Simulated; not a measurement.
## Single-point calculation of Bi₂Pd

System: Bi₂Pd (I4/mmm, 3 atoms in the cell).
Method: DFT, PBE, PAW with the program's default frozen-core files, scalar-relativistic, no spin polarisation.

It belongs to a series of runs on one base structure; here: PAW files. Figures and captions count atoms from 1; the log counts them from 0 in places.

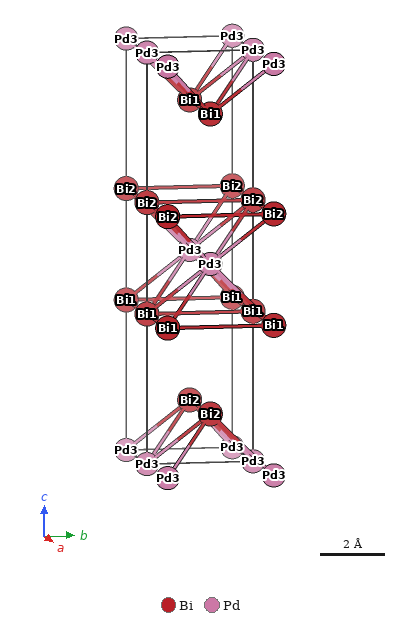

Figure 1. The structure (ball-and-stick view of the cell 2 times as large as that of the calculation, set on its symmetry axes, repeated 2 × 1 × 1, seen slightly off an axis; atoms are numbered from 1 in the order of the input).

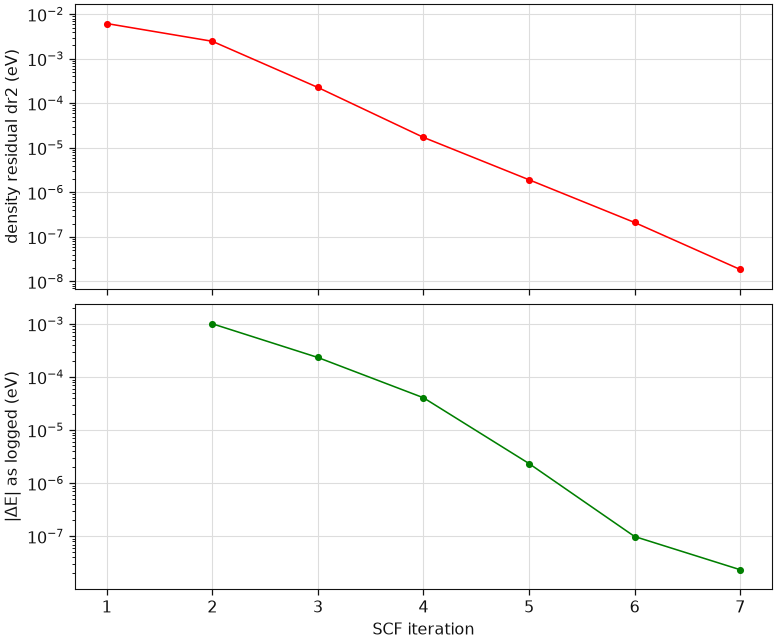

Figure 2. Convergence of the self-consistent field: density residual dr2 and size of the energy change against the SCF iteration. The residual falls at every step.

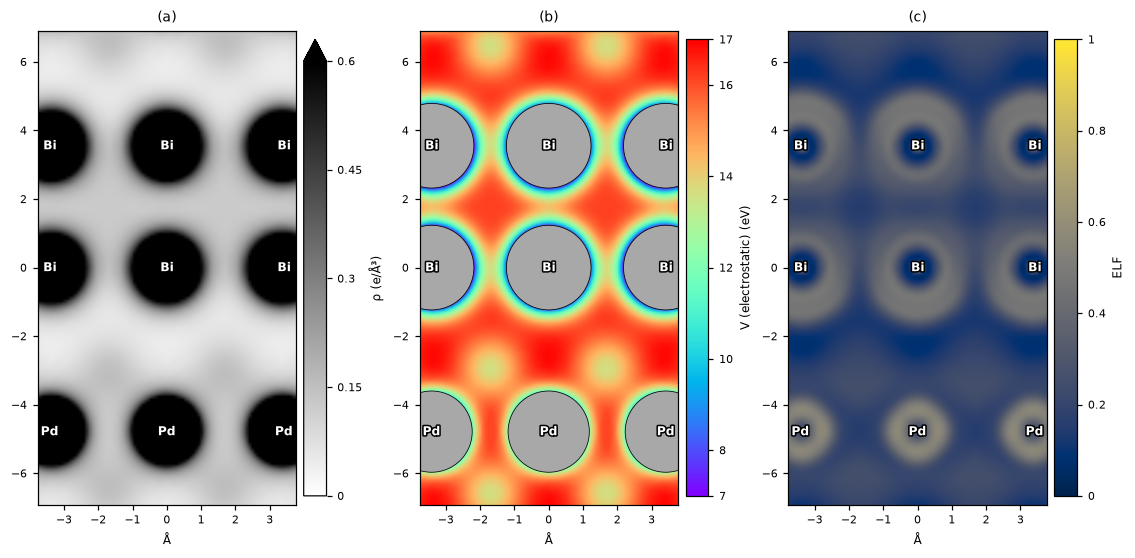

Figure 3. (a) valence electron density; (b) electrostatic potential energy of an electron; (c) electron localisation function on the (100) plane of the conventional cell. Grey discs, where drawn, cover atomic cores. Bi–Bi (3.42 Å): ρ at the midpoint is about 0.15 e/Å³; the ELF is about 0.25 at the midpoint (no localised pair between them). Away from the nuclei the density in this plane falls to 0.04 e/Å³ at its lowest. The strong features right at Bi and Pd lie inside the PAW spheres (semicore, d or f shells) and say nothing about bonding. Outside the cores the potential energy rises away from the atoms and is highest about 2.2 Å from the nearest atoms; outside the discs it spans about 9 eV, and its zero is arbitrary. Core electrons are frozen (PAW), so the fields are smoothed inside the atomic spheres.

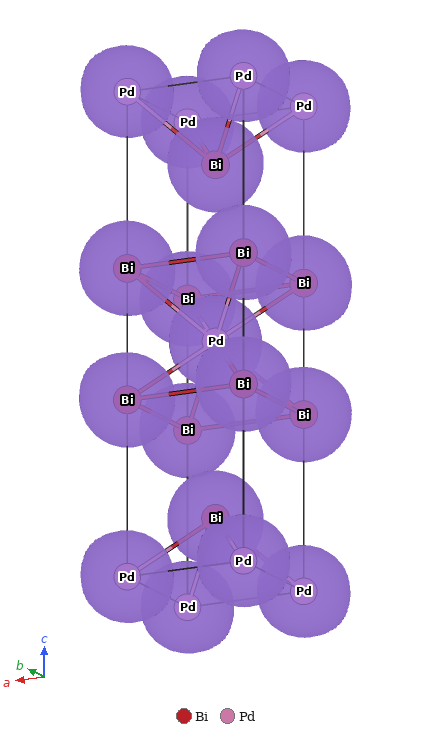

Figure 4. Isosurface of the valence pseudo-density at 0.3 e/Å³ (purple), seen at an oblique angle. Sticks mark near contacts. The outline is the cell set on symmetry axes. At this value the density breaks into separate islands; it holds about 85 % of the electrons treated as valence (semicore included). It is pinched off along the Bi–Pd (3.00 Å) and Bi–Bi (3.42 Å) contacts. On the grid the lowest density along these lines, outside the cores, is 0.24 e/Å³ (Bi–Pd, 3.00 Å) and 0.15 e/Å³ (Bi–Bi, 3.42 Å).

These pictures come from the run below.

The input:
```yaml
crystal:
  lattice:
    - [-1.7077537129, 1.7077537129, 6.5598716214]
    - [1.7077537129, -1.7077537129, 6.5598716214]
    - [1.7077537129, 1.7077537129, -6.5598716214]
  atoms:
    - { symbol: Bi, position: [0.3645578543, 0.3645578543, 0.0] }
    - { symbol: Bi, position: [0.6354421457, 0.6354421457, 0.0] }
    - { symbol: Pd, position: [0.0, 0.0, 0.0] }
kpoints:
  mp_grid: { grid: [15, 15, 15] }
scf:
  occupations: { method: fermi_dirac, width: 0.05 }
hamiltonian:
  xc: pbe
  pseudopotentials: { kind: paw }
output:
  forces: true
  stress: true
  eigenvalues: true
  populations: true
  write_density: true
  write_potential: true
  elf: true
  volumetric_format: npy
```

Command:
```bash
dft run input.yaml --threads 2 --pin off --max-ram 6144MiB --backend cpu --events-out ev --progress --plain --runs-dir out
```

The program's output:
```
basis.fft_grid_basis auto: the FFT boxes are laid along the combinations [[1, -1, 0], [0, 1, 0], [1, 0, 1]] of the cell's own vectors, 4.830, 6.990 and 3.416 Å long. The dense box has 36×48×24 points. Along the cell's own vectors, as sized, it would have 48×48×48, 2.67 times as many. Of the 16 symmetry operations that the crystal satisfies within crystal.symmetry.tolerance (time reversal apart; of a slab, those that keep its plane) the dense box along the cell's own vectors carries 16, and the one as laid loses 14 of those. basis.fft_grid_basis: typed keeps the cell's own vectors: state it where this run's energies or levels are differenced outside the engine with another run's, or held beside a run that keeps those vectors. Those combinations have planes normal to reciprocal vector 3, as the cell's own vectors have. Each planar average written beside output.write_density, output.write_potential has a row for each plane of the box: 24. The volumetric files lie along those combinations, not along the cell's own vectors: a cube or XSF file states them, and fields.json those of NumPy files.
Engine: dft, x86_64-unknown-linux-gnu
Pseudopotentials: kind: paw
Pseudopotential: Bi, paw, valence charge 15, recommended cutoff 420 eV (normal), Bi.paw
Pseudopotential: Pd, paw, valence charge 18, recommended cutoff 420 eV (normal), Pd.paw
Functional definition: PBE
  parameter kappa = 0.804
  parameter beta = 0.06672455060314922
  exchange = pbe_x(kappa = kappa, mu = beta*pi^2/3)
  correlation = pbe_c(beta = beta)
Crystal: 3 atoms, lattice volume = 76.525 Å³
Basis set: ecut = 420 eV, 1485 PW (Γ), FFT grids on a1−a2, a2, a1+a3, exchange–correlation on 72×96×48 points (8 copies of the dense FFT grid, shifted against one another)
Bands: 29, of which v1, the nominal top of the filled ones, is band 24 counted from 1 (23 counted from 0)
Symmetry: 16 space group operations
Space group: I4/mmm (ITA 139), of the structure as read, at distance tolerance 4.2e-5 Å
k-points: 288 of 3375
Non-local potential: Bi, projectors of the file, l = 0: 2, l = 1: 2, l = 2: 2, l = 3: 2
Non-local potential: Pd, projectors of the file, l = 0: 2, l = 1: 2, l = 2: 2, l = 3: 1
PAW form: soft (Blöchl's): semilocal exchange-correlation on the pseudo side does not see the compensation charge
PAW one-centre angular grid: Bi, 590 points (default); XC on 64 Gauss nodes
PAW one-centre angular grid: Pd, 590 points (default); XC on 64 Gauss nodes
Initial density: superposition of atomic densities (neutral atoms: chi_scale 0, normalization atom), corrected by the library's trained network
Initial wavefunctions: pseudopotential atomic-orbital guess
Functional: x = pbe(κ = 0.804, μ = 0.2195149727645171), c = pbe(β = 0.06672455060314922)
SCF iter   1: F=—  HF=-31766.586871 eV  |F-HF|=—  |Δ(HF+E_count)|=         —  Δρ=2.01e-3  dr2=6.18e-3  ethr=1.77e-3  ⟨swp⟩=6.8  Hψ=34919  notcnv=0
preconditioner: auto → Kerker (q_TF=auto, 2.524 Å⁻¹)  [metal: Δε(μ)=0.007 eV  Ē_g=17.118 eV  σ=0.050 eV  W_gap=0.04  n_scr=20 (ndim 8)  ℏωp=26.8 eV  f_vac=0.000  D(μ)=1.42/eV (n_scr^D=2)]
SCF iter   2: F=—  HF=-31766.587880 eV  |F-HF|=—  |Δ(HF+E_count)|=   1.01e-3  Δρ=1.18e-3  dr2=2.47e-3  ethr=1.29e-5  ⟨swp⟩=2.0  Hψ=13033  notcnv=0  defer=2
SCF iter   3: F=—  HF=-31766.587646 eV  |F-HF|=—  |Δ(HF+E_count)|=   2.34e-4  Δρ=2.90e-4  dr2=2.27e-4  ethr=5.14e-6  ⟨swp⟩=2.2  Hψ=10569  notcnv=0  defer=2
SCF iter   4: F=—  HF=-31766.587605 eV  |F-HF|=—  |Δ(HF+E_count)|=   4.08e-5  Δρ=1.18e-4  dr2=1.72e-5  ethr=4.74e-7  ⟨swp⟩=2.2  Hψ=10726  notcnv=0  defer=2
SCF iter   5: F=—  HF=-31766.587603 eV  |F-HF|=—  |Δ(HF+E_count)|=   2.35e-6  Δρ=3.33e-5  dr2=1.92e-6  ethr=3.57e-8  ⟨swp⟩=2.0  Hψ=10576  notcnv=0  defer=2
SCF iter   6: F=—  HF=-31766.587603 eV  |F-HF|=—  |Δ(HF+E_count)|=   9.92e-8  Δρ=1.01e-5  dr2=2.11e-7  ethr=4.00e-9  ⟨swp⟩=2.5  Hψ=13174  notcnv=0  defer=2
SCF iter   7: F=-31766.587603 eV  HF=-31766.587603 eV  |F-HF|=7.50e-9  |Δ(HF+E_count)|=   2.35e-8  Δρ=3.43e-6  dr2=1.86e-8  ethr=2.08e-10  ⟨swp⟩=10.7  Hψ=59308  notcnv=0
SCF 1 converged in 7 iterations: F = -31766.587603 eV  dr2 = 1.86e-8
  greatest PAW one-centre occupation: 0.999 electrons in one spin orbital (limit 2), on the Pd atom at site 2 (counted from 0), in its partial waves of l = 0
SCF converged after 7 iterations
Free energy (F): -31766.587603 eV
Harris-Foulkes:  -31766.587603 eV  (|F-HF|=7.50e-9)
Internal energy: -31766.576282 eV  (E = F + TS)
E sigma→0 (E₀):  -31766.581942 eV
Entropy (-TS):   -0.011321 eV (-3.774 meV/atom)
Fermi energy:    13.648471 eV
--- Per-component energies (eV) ---
  E_band       = -370.728250
  E_kinetic    = 1119.193244
  E_local      = -5621.577568  (includes V_loc(G=0)·N_el)
  E_nonlocal   = 1338.484489
  E_hartree    = 2098.554868
  E_xc         = -471.668858
  E_vxc        = -500.635272  (∫ρ·V_xc dr)
  E_paw        = -25077.628491  (= ΣΔE_a)
  E_vpaw       = -903.309819  (= ΣTr[D̂ρ^β])
  E_aug_tail   = -0.000684  (compensation charges beyond the density's cutoff)
  E_ewald      = -5151.933283
  E_smearing   = -0.011321  (= −TS)
  E_closure    = -0.000000  (closes the sum)
  Σ components = -31766.587603   (vs F -31766.587603, Δ=0.00e0)
--- Forces (eV/Å), atoms counted from 1 ---
  atom   1  Bi    -0.00000000     0.00000000     0.00285296
  atom   2  Bi     0.00000000     0.00000000    -0.00285296
  atom   3  Pd     0.00000000    -0.00000000    -0.00000000
  max |Σ_I F_I| component: 1.44e-28 eV/Å
--- Stress (GPa, compression-positive) ---
        0.015729       0.000000      -0.000000
        0.000000       0.015729       0.000000
       -0.000000       0.000000      -0.045854
  P = ⅓ Tr σ = -0.0048 GPa (-0.048 kbar)
--- Band table (eV; the first three rows and the last of 288) ---
  k-point 0: bands = ["-70.9235", "-36.6778", "-36.6712", "-36.6712", "-9.5998", "-9.5935", "-9.5367", "-9.4792", "-9.4334", "-9.4334", "-9.4211", "-9.4211", "-9.3995", "-9.3902", "0.3507", "2.1161", "7.6474", "9.9355", "10.5999", "10.5999", "10.9968", "11.1603", "15.2800", "15.9477", "15.9477", "16.6907", "16.6907", "17.9368", "19.5442"]
  k-point 1: bands = ["-70.9235", "-36.6776", "-36.6720", "-36.6719", "-9.5883", "-9.5822", "-9.5324", "-9.4746", "-9.4360", "-9.4335", "-9.4262", "-9.4231", "-9.4036", "-9.3950", "0.4555", "2.1875", "7.7763", "9.9608", "10.5394", "10.6344", "10.9983", "11.0840", "14.8136", "15.1154", "15.6092", "16.1520", "16.5875", "18.9158", "20.3913"]
  k-point 2: bands = ["-70.9233", "-36.6773", "-36.6740", "-36.6739", "-9.5552", "-9.5499", "-9.5203", "-9.4622", "-9.4436", "-9.4399", "-9.4338", "-9.4287", "-9.4155", "-9.4086", "0.7640", "2.3989", "8.1452", "10.0345", "10.3568", "10.7393", "10.8480", "10.9972", "13.7559", "14.0375", "14.8194", "15.1744", "16.6803", "20.2325", "22.0058"]
  k-point 287: bands = ["-70.9235", "-36.6777", "-36.6720", "-36.6712", "-9.5982", "-9.5840", "-9.5396", "-9.4709", "-9.4521", "-9.4493", "-9.4074", "-9.4058", "-9.3983", "-9.3950", "1.1026", "1.1058", "9.3984", "9.9462", "10.4566", "10.6473", "11.1217", "11.3056", "11.9098", "14.7056", "15.2012", "17.2678", "18.0852", "19.6384", "20.8022"]
--- Löwdin populations: 3 sites ---
  site symbol       q [e]
     0     Bi     15.1945
     1     Bi     15.1945
     2     Pd     17.3757
  spilling = 0.004902 (of n_electrons = 48.000000)
```

File populations.tsv:
```
# site	symbol	l	j	q
# orbitals = lowdin
# n_electrons = 48.000000
# spilling = 0.004902
0	Bi	0_6S	-	1.942951
0	Bi	1_6P	-	3.253193
0	Bi	2_5D	-	9.998359
1	Bi	0_6S	-	1.942951
1	Bi	1_6P	-	3.253193
1	Bi	2_5D	-	9.998359
2	Pd	0_4S	-	1.997965
2	Pd	1_4P	-	5.996758
2	Pd	2_4D	-	9.380990
```

File rho_z.tsv:
```
# z_ang	rho[e/angstrom^3]
# format = dft-planar-average/11
# lattice	-1.707753713	1.707753713	6.559871621
# lattice	1.707753713	-1.707753713	6.559871621
# lattice	1.707753713	1.707753713	-6.559871621
# sites	3
# site	83	0.000000000	0.000000000	4.782905446
# site	83	0.000000000	0.000000000	8.336837797
# site	46	0.000000000	0.000000000	0.000000000
0.000000	1.279010e0
0.291264	1.249684e0
0.582528	1.164594e0
0.873792	1.032109e0
1.165056	8.665825e-1
1.456319	6.885345e-1
1.747583	5.212088e-1
2.038847	3.846295e-1
2.330111	2.888913e-1
2.621375	2.302549e-1
2.912639	1.965914e-1
3.203903	1.782432e-1
3.495167	1.721623e-1
3.786431	1.782432e-1
4.077694	1.965914e-1
4.368958	2.302549e-1
4.660222	2.888913e-1
4.951486	3.846295e-1
5.242750	5.212088e-1
5.534014	6.885345e-1
5.825278	8.665825e-1
6.116542	1.032109e0
6.407806	1.164594e0
6.699070	1.249684e0
```

File v_z.tsv:
```
# z_ang	v_es[eV]	v_tot[eV]
# format = dft-planar-average/11
# xc	pbe
# density_cutoff_ev	1680
# datasets	Bi=:simpson_from_first_knot:soft	Pd=:simpson_from_first_knot:soft
# lattice	-1.707753713	1.707753713	6.559871621
# lattice	1.707753713	-1.707753713	6.559871621
# lattice	1.707753713	1.707753713	-6.559871621
# sites	3
# site	83	0.000000000	0.000000000	4.782905446
# site	83	0.000000000	0.000000000	8.336837797
# site	46	0.000000000	0.000000000	0.000000000
0.000000	-2.557103e0	-1.492026e1
0.291264	-2.248868e0	-1.455887e1
0.582528	-1.341104e0	-1.349679e1
0.873792	1.101219e-1	-1.180097e1
1.165056	2.002171e0	-9.582532e0
1.456319	4.185508e0	-6.997962e0
1.747583	6.464070e0	-4.256659e0
2.038847	8.611637e0	-1.610782e0
2.330111	1.042086e1	6.846040e-1
2.621375	1.176886e1	2.445034e0
2.912639	1.265557e1	3.632348e0
3.203903	1.314867e1	4.309065e0
3.495167	1.330742e1	4.530964e0
3.786431	1.314867e1	4.309065e0
4.077694	1.265557e1	3.632348e0
4.368958	1.176886e1	2.445034e0
4.660222	1.042086e1	6.846040e-1
4.951486	8.611637e0	-1.610782e0
5.242750	6.464070e0	-4.256659e0
5.534014	4.185508e0	-6.997962e0
5.825278	2.002171e0	-9.582532e0
6.116542	1.101219e-1	-1.180097e1
6.407806	-1.341104e0	-1.349679e1
6.699070	-2.248868e0	-1.455887e1
```

Results in brief:

```json
{"quantity": "outcome", "value": "converged"}
{"quantity": "space group (tolerance 0.01 Å)", "value": "I4/mmm (139)"}
{"quantity": "electrons treated", "value": "48"}
{"quantity": "free energy", "value": "−31766.5876 eV"}
{"quantity": "Fermi energy", "value": "13.648 eV"}
{"quantity": "pressure", "value": "0.00 GPa"}
{"quantity": "largest force (length of the vector)", "value": "0.003 eV/Å"}
{"quantity": "hardware", "value": "2 threads of Intel Xeon (Granite Rapids), 64 GiB of memory available, shared host"}
{"quantity": "wall time", "value": "13 s (CPU time 25 s)"}
{"quantity": "peak memory", "value": "0.77 GiB"}
```

Spin–orbit coupling is left out, which matters for Bi.
